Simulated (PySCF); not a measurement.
## Geometry relaxation, with input and output: Si₂N₂H₅O₂

The run: geometry relaxation of Si₂N₂H₅O₂, multiplicity 2, SMILES [O]O[SiH]1N[SiH2]N1. Method and program: PBE0-D3(BJ)/def2-SVP geometry optimisation, gas phase (PySCF 2.14.0).

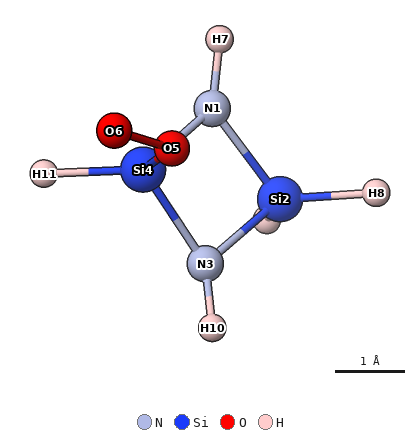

Figure 1. The starting structure (ball-and-stick view, seen at a tilt; atoms are numbered from 1 in the order of the input).

## Input
```
{"job": {"xc": "PBE0", "basis": "def2-SVP", "d3": "d3bj", "grid": 2, "kind": "geom", "shake": 0.01}, "charge": 0, "multiplicity": 2}
N      0.805491     0.601945    -0.687444
Si     1.061192    -1.095151    -0.546910
N     -0.582101    -1.084108     0.077052
Si    -0.764526     0.644734     0.029385
O     -0.686278     1.238108     1.544485
O     -1.506732     2.150712     2.083614
H      1.433559     1.378290    -0.866665
H      2.120596    -1.464766     0.398178
H      1.124787    -1.728542    -1.829783
H     -1.079523    -1.793226     0.583320
H     -1.893777     1.123504    -0.774935
```

The first line tells a small driver script what to run in PySCF; the rest is the geometry in Å.

Launched with:
```bash
OMP_NUM_THREADS=1 python <driver script> task.json out
```

## What the program printed
```
step   0  E = -841.00757092  max force = 0.062140
step   1  E = -841.02298093  max force = 0.015838
step   2  E = -841.02438800  max force = 0.007558
step   3  E = -841.02497963  max force = 0.003377
step   4  E = -841.02509693  max force = 0.002042
step   5  E = -841.02522651  max force = 0.001621
step   6  E = -841.02531331  max force = 0.001331
step   7  E = -841.02535610  max force = 0.001135
step   8  E = -841.02539159  max force = 0.000641
step   9  E = -841.02542259  max force = 0.000935
step  10  E = -841.02544968  max force = 0.001125
step  11  E = -841.02546618  max force = 0.001001
step  12  E = -841.02547443  max force = 0.000474
step  13  E = -841.02548028  max force = 0.000389
optimisation converged
```

## Trajectory as extended XYZ (Å, eV, eV/Å), 14 frames, from step=0 to step=13
```
11
Properties=species:S:1:pos:R:3:forces:R:3 step=0 energy=-22884.98166
N     0.8055    0.6019   -0.6874    0.6550   2.0902  -0.3196
Si    1.0612   -1.0952   -0.5469   -1.2862   0.6858   0.8155
N    -0.5821   -1.0841    0.0770   -0.2184  -0.4041   0.3510
Si   -0.7645    0.6447    0.0294    0.5737  -2.3753  -2.6055
O    -0.6863    1.2381    1.5445   -0.4937   1.9046   3.1954
O    -1.5067    2.1507    2.0836    0.5296  -0.7712  -0.7802
H     1.4336    1.3783   -0.8667   -0.0439  -0.2056  -0.1090
H     2.1206   -1.4648    0.3982    0.4358  -0.3627   0.1602
H     1.1248   -1.7285   -1.8298    0.4380  -0.8120  -0.9702
H    -1.0795   -1.7932    0.5833   -0.2970  -0.2364   0.1009
H    -1.8938    1.1235   -0.7749   -0.2930   0.4866   0.1615
11
Properties=species:S:1:pos:R:3:forces:R:3 step=1 energy=-22885.40099
N     0.8387    0.6402   -0.6865   -0.1096   0.2926   0.2031
Si    1.0475   -1.0954   -0.5594   -0.4441   0.4138   0.1637
N    -0.5814   -1.1135    0.1013    0.1871   0.0957   0.1992
Si   -0.7203    0.6173    0.0671    0.2889  -0.8144  -0.5566
O    -0.6870    1.2862    1.6603   -0.0943   0.1582   0.0771
O    -1.6401    2.1655    1.8771   -0.0810   0.1059   0.0787
H     1.4699    1.4054   -0.8708    0.0533  -0.0289  -0.1013
H     2.1434   -1.5158    0.3554    0.0948  -0.1683  -0.0242
H     1.1304   -1.7574   -1.8731    0.2340  -0.3010  -0.2346
H    -1.0873   -1.8252    0.6068   -0.0849  -0.0201  -0.0457
H    -1.8809    1.1638   -0.6680   -0.0441   0.2666   0.2406
11
Properties=species:S:1:pos:R:3:forces:R:3 step=2 energy=-22885.43927
N     0.8407    0.6482   -0.6827   -0.1018  -0.0054   0.2098
Si    1.0446   -1.0938   -0.5640   -0.1327   0.1725  -0.0871
N    -0.5763   -1.1209    0.1096    0.1736   0.1520   0.1528
Si   -0.7160    0.6067    0.0699    0.0656  -0.3886  -0.3576
O    -0.7052    1.3020    1.6579   -0.1184   0.1607   0.1087
O    -1.6626    2.1828    1.8648    0.0576  -0.0478  -0.0078
H     1.4747    1.4106   -0.8727    0.0044  -0.0454  -0.0843
H     2.1494   -1.5426    0.3357    0.0049  -0.0700  -0.0359
H     1.1488   -1.7758   -1.8863    0.1218  -0.0821   0.0288
H    -1.0851   -1.8337    0.6120   -0.0502   0.0036  -0.0710
H    -1.8801    1.1878   -0.6340   -0.0247   0.1505   0.1437
11
Properties=species:S:1:pos:R:3:forces:R:3 step=3 energy=-22885.45537
N     0.8353    0.6458   -0.6762    0.1257  -0.0065   0.0773
Si    1.0469   -1.0950   -0.5713    0.0260   0.0276  -0.1314
N    -0.5652   -1.1193    0.1154    0.0090  -0.0619   0.1736
Si   -0.7165    0.5995    0.0730   -0.1105   0.0010  -0.1382
O    -0.7242    1.3176    1.6582   -0.0192   0.0458   0.0916
O    -1.6840    2.1968    1.8499    0.0577  -0.0605  -0.0337
H     1.4717    1.4022   -0.8793   -0.0144  -0.0013  -0.0850
H     2.1556   -1.5718    0.3121   -0.0295   0.0148   0.0084
H     1.1785   -1.7935   -1.8901    0.0040   0.0377   0.0824
H    -1.0807   -1.8331    0.6090   -0.0477  -0.0209  -0.0744
H    -1.8844    1.2222   -0.5905   -0.0012   0.0243   0.0293
11
Properties=species:S:1:pos:R:3:forces:R:3 step=4 energy=-22885.45857
N     0.8364    0.6476   -0.6785    0.0414  -0.0583   0.1021
Si    1.0460   -1.0921   -0.5705    0.0458  -0.0245  -0.0791
N    -0.5666   -1.1221    0.1176    0.0552   0.0399   0.1050
Si   -0.7169    0.5978    0.0717   -0.0917   0.0375  -0.0797
O    -0.7221    1.3151    1.6598    0.0330  -0.0168   0.0488
O    -1.6804    2.1939    1.8488    0.0048  -0.0062  -0.0114
H     1.4720    1.4016   -0.8932   -0.0320  -0.0012  -0.0673
H     2.1511   -1.5703    0.3154   -0.0158   0.0203   0.0234
H     1.1869   -1.7936   -1.8830   -0.0105   0.0194   0.0224
H    -1.0879   -1.8381    0.6021   -0.0335  -0.0108  -0.0692
H    -1.8856    1.2314   -0.5800    0.0034   0.0008   0.0048
11
Properties=species:S:1:pos:R:3:forces:R:3 step=5 energy=-22885.46209
N     0.8346    0.6462   -0.6814    0.0137  -0.0172   0.0834
Si    1.0476   -1.0901   -0.5679    0.0101  -0.0544   0.0043
N    -0.5674   -1.1213    0.1181    0.0574   0.0553   0.0487
Si   -0.7199    0.5980    0.0694   -0.0239   0.0417   0.0016
O    -0.7150    1.3082    1.6642    0.0572  -0.0666  -0.0250
O    -1.6689    2.1891    1.8553   -0.0398   0.0440   0.0135
H     1.4652    1.3977   -0.9183   -0.0376   0.0092  -0.0464
H     2.1450   -1.5635    0.3294   -0.0024   0.0187   0.0195
H     1.2005   -1.7960   -1.8730   -0.0152  -0.0068  -0.0344
H    -1.1002   -1.8411    0.5835   -0.0222  -0.0102  -0.0514
H    -1.8887    1.2439   -0.5692    0.0027  -0.0137  -0.0139
11
Properties=species:S:1:pos:R:3:forces:R:3 step=6 energy=-22885.46445
N     0.8331    0.6449   -0.6826    0.0034   0.0150   0.0597
Si    1.0496   -1.0895   -0.5634   -0.0289  -0.0474   0.0336
N    -0.5678   -1.1197    0.1183    0.0411   0.0387   0.0174
Si   -0.7220    0.5988    0.0680    0.0354   0.0319   0.0518
O    -0.7057    1.3001    1.6689    0.0243  -0.0585  -0.0684
O    -1.6532    2.1867    1.8660   -0.0320   0.0418   0.0184
H     1.4541    1.3958   -0.9446   -0.0293   0.0114  -0.0256
H     2.1393   -1.5550    0.3469    0.0086   0.0087   0.0034
H     1.2100   -1.7996   -1.8645   -0.0089  -0.0169  -0.0429
H    -1.1142   -1.8439    0.5602   -0.0117  -0.0084  -0.0297
H    -1.8902    1.2525   -0.5631   -0.0021  -0.0163  -0.0177
11
Properties=species:S:1:pos:R:3:forces:R:3 step=7 energy=-22885.46562
N     0.8336    0.6443   -0.6798    0.0091   0.0172   0.0437
Si    1.0505   -1.0906   -0.5601   -0.0396  -0.0232   0.0116
N    -0.5672   -1.1184    0.1200    0.0242   0.0131   0.0155
Si   -0.7215    0.5996    0.0695    0.0404   0.0234   0.0500
O    -0.7016    1.2964    1.6718   -0.0107  -0.0251  -0.0584
O    -1.6438    2.1893    1.8718   -0.0056   0.0162   0.0093
H     1.4460    1.3962   -0.9585   -0.0149   0.0062  -0.0146
H     2.1382   -1.5526    0.3542    0.0105   0.0011  -0.0074
H     1.2104   -1.8018   -1.8621   -0.0034  -0.0094  -0.0201
H    -1.1228   -1.8458    0.5447   -0.0062  -0.0053  -0.0157
H    -1.8891    1.2547   -0.5615   -0.0038  -0.0143  -0.0141
11
Properties=species:S:1:pos:R:3:forces:R:3 step=8 energy=-22885.46658
N     0.8366    0.6440   -0.6725    0.0161   0.0077   0.0298
Si    1.0505   -1.0927   -0.5578   -0.0317   0.0047  -0.0241
N    -0.5652   -1.1175    0.1248    0.0105  -0.0086   0.0231
Si   -0.7190    0.6002    0.0739    0.0175   0.0114   0.0198
O    -0.7018    1.2960    1.6746   -0.0330   0.0100  -0.0190
O    -1.6381    2.1967    1.8731    0.0182  -0.0096  -0.0035
H     1.4402    1.3972   -0.9663    0.0014  -0.0018  -0.0070
H     2.1408   -1.5560    0.3527    0.0071  -0.0048  -0.0121
H     1.2039   -1.8019   -1.8637    0.0000   0.0027   0.0068
H    -1.1293   -1.8480    0.5327   -0.0031  -0.0012  -0.0046
H    -1.8858    1.2531   -0.5613   -0.0030  -0.0105  -0.0092
11
Properties=species:S:1:pos:R:3:forces:R:3 step=9 energy=-22885.46743
N     0.8419    0.6438   -0.6608    0.0163  -0.0025   0.0167
Si    1.0495   -1.0953   -0.5576   -0.0111   0.0236  -0.0481
N    -0.5618   -1.1170    0.1331    0.0030  -0.0179   0.0297
Si   -0.7151    0.6007    0.0808   -0.0135  -0.0037  -0.0200
O    -0.7069    1.2988    1.6781   -0.0340   0.0301   0.0271
O    -1.6363    2.2086    1.8689    0.0275  -0.0218  -0.0127
H     1.4382    1.3974   -0.9680    0.0126  -0.0081  -0.0021
H     2.1465   -1.5653    0.3413    0.0007  -0.0079  -0.0098
H     1.1912   -1.7988   -1.8691    0.0002   0.0117   0.0220
H    -1.1335   -1.8501    0.5253   -0.0018   0.0022   0.0028
H    -1.8810    1.2485   -0.5618    0.0001  -0.0056  -0.0057
11
Properties=species:S:1:pos:R:3:forces:R:3 step=10 energy=-22885.46816
N     0.8491    0.6436   -0.6456    0.0087  -0.0080   0.0030
Si    1.0477   -1.0976   -0.5597    0.0128   0.0269  -0.0463
N    -0.5569   -1.1171    0.1446    0.0003  -0.0131   0.0280
Si   -0.7107    0.6007    0.0895   -0.0347  -0.0182  -0.0490
O    -0.7160    1.3035    1.6829   -0.0179   0.0283   0.0578
O    -1.6376    2.2239    1.8597    0.0209  -0.0167  -0.0150
H     1.4405    1.3959   -0.9649    0.0148  -0.0089   0.0013
H     2.1537   -1.5799    0.3217   -0.0055  -0.0079  -0.0027
H     1.1738   -1.7915   -1.8781   -0.0026   0.0143   0.0205
H    -1.1355   -1.8521    0.5228   -0.0010   0.0035   0.0060
H    -1.8753    1.2417   -0.5628    0.0041  -0.0002  -0.0036
11
Properties=species:S:1:pos:R:3:forces:R:3 step=11 energy=-22885.46861
N     0.8545    0.6435   -0.6336    0.0003  -0.0054  -0.0075
Si    1.0463   -1.0986   -0.5628    0.0236   0.0152  -0.0206
N    -0.5526   -1.1178    0.1544    0.0003  -0.0011   0.0169
Si   -0.7082    0.6000    0.0961   -0.0313  -0.0219  -0.0447
O    -0.7249    1.3068    1.6877   -0.0011   0.0085   0.0515
O    -1.6392    2.2363    1.8501    0.0071  -0.0009  -0.0102
H     1.4449    1.3938   -0.9595    0.0076  -0.0043   0.0028
H     2.1586   -1.5929    0.3037   -0.0071  -0.0055   0.0031
H     1.1596   -1.7827   -1.8867   -0.0055   0.0098   0.0065
H    -1.1352   -1.8534    0.5249    0.0004   0.0021   0.0044
H    -1.8710    1.2362   -0.5640    0.0056   0.0035  -0.0022
11
Properties=species:S:1:pos:R:3:forces:R:3 step=12 energy=-22885.46884
N     0.8565    0.6437   -0.6278   -0.0040  -0.0004  -0.0117
Si    1.0459   -1.0983   -0.5653    0.0197   0.0028   0.0040
N    -0.5501   -1.1187    0.1593    0.0001   0.0069   0.0042
Si   -0.7079    0.5988    0.0991   -0.0140  -0.0154  -0.0198
O    -0.7304    1.3065    1.6914    0.0033  -0.0099   0.0244
O    -1.6385    2.2434    1.8440   -0.0005   0.0105  -0.0042
H     1.4476    1.3928   -0.9553    0.0000   0.0004   0.0028
H     2.1600   -1.6003    0.2943   -0.0048  -0.0027   0.0041
H     1.1527   -1.7759   -1.8923   -0.0055   0.0034  -0.0049
H    -1.1338   -1.8546    0.5275    0.0018   0.0001   0.0018
H    -1.8691    1.2337   -0.5649    0.0040   0.0044  -0.0007
11
Properties=species:S:1:pos:R:3:forces:R:3 step=13 energy=-22885.46900
N     0.8566    0.6442   -0.6249   -0.0055   0.0028  -0.0114
Si    1.0460   -1.0976   -0.5669    0.0098  -0.0044   0.0168
N    -0.5486   -1.1198    0.1613   -0.0004   0.0084  -0.0061
Si   -0.7088    0.5972    0.1005    0.0028  -0.0048   0.0063
O    -0.7343    1.3035    1.6948   -0.0013  -0.0200  -0.0021
O    -1.6350    2.2486    1.8404   -0.0008   0.0143  -0.0003
H     1.4478    1.3933   -0.9522   -0.0037   0.0032   0.0018
H     2.1599   -1.6043    0.2902   -0.0012  -0.0002   0.0023
H     1.1497   -1.7704   -1.8962   -0.0031  -0.0014  -0.0088
H    -1.1322   -1.8563    0.5285    0.0023  -0.0012   0.0005
H    -1.8683    1.2329   -0.5654    0.0011   0.0034   0.0010
```

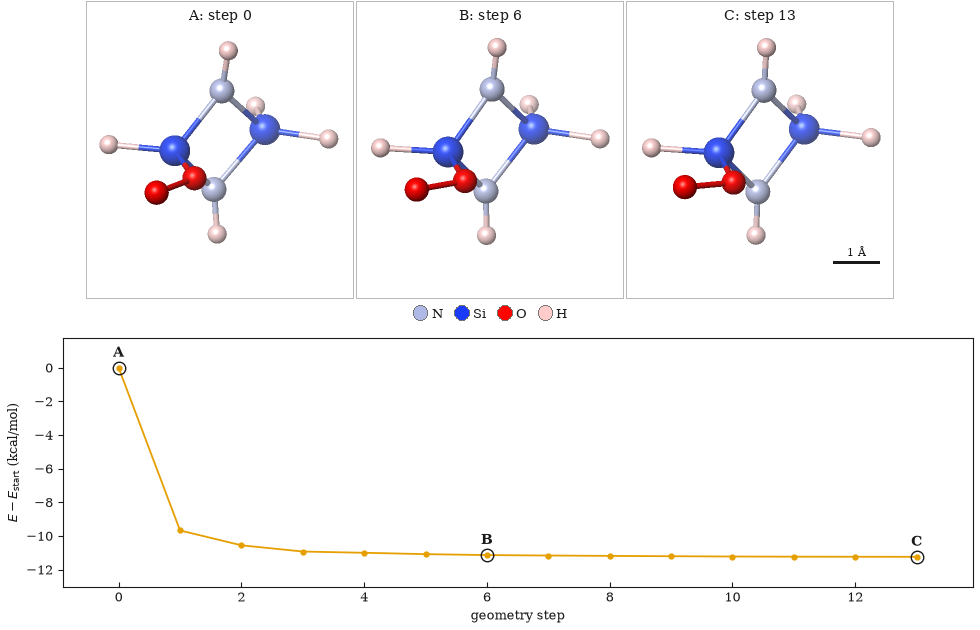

Figure 2. Frames of the relaxation (ball-and-stick view, seen at a tilt) above the curves, on which the letters mark them (steps are counted from 0).

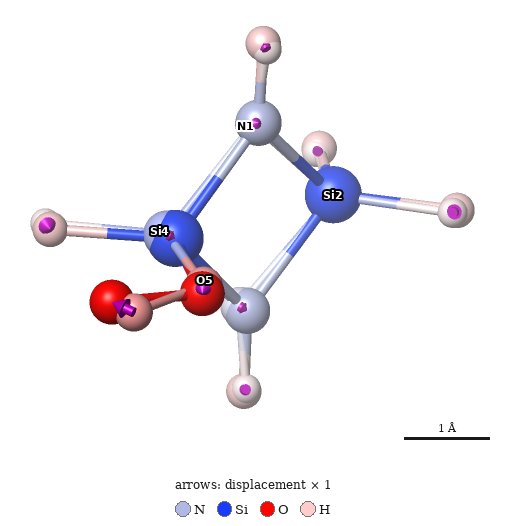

Figure 3. Start (faint) and end (solid) with the displacements as pink arrows, at true length (ball-and-stick view, seen at a tilt). The two geometries are laid on each other by the best rigid fit. The energy falls by 11.2 kcal/mol in 13 geometry steps. The largest force component goes from 3.2 to 0.02 eV/Å. The largest move after the best rigid fit is that of O6, 0.30 Å. By element the largest moves are O 0.30 Å, H 0.23 Å, N 0.10 Å, Si 0.10 Å. Distances before and after: Si4–O5 1.629 → 1.744 Å, Si2–H9 1.432 → 1.494 Å, N1–Si2 1.722 → 1.753 Å, Si2–H8 1.467 → 1.494 Å. Among the angles that change: Si4–O5–O6 126.3° → 113.8°, O5–Si4–H11 115.3° → 103.1°, H8–Si2–H9 115.7° → 107.8°. (Atoms are counted from 1 in the order of the input.)

## Results in brief

| quantity | value |
| --- | --- |
| outcome | converged |
| total energy | −841.025480 hartree |
| ⟨S²⟩ | 0.753 |
| dipole moment | 2.94 D |
| point group | C1 |
| hardware | 1 CPU thread, shared host |
| wall time | 3.8 min |
| peak memory | 0.61 GiB |

Hardware used: one thread of Arm Neoverse V1. The machine was shared with other jobs.
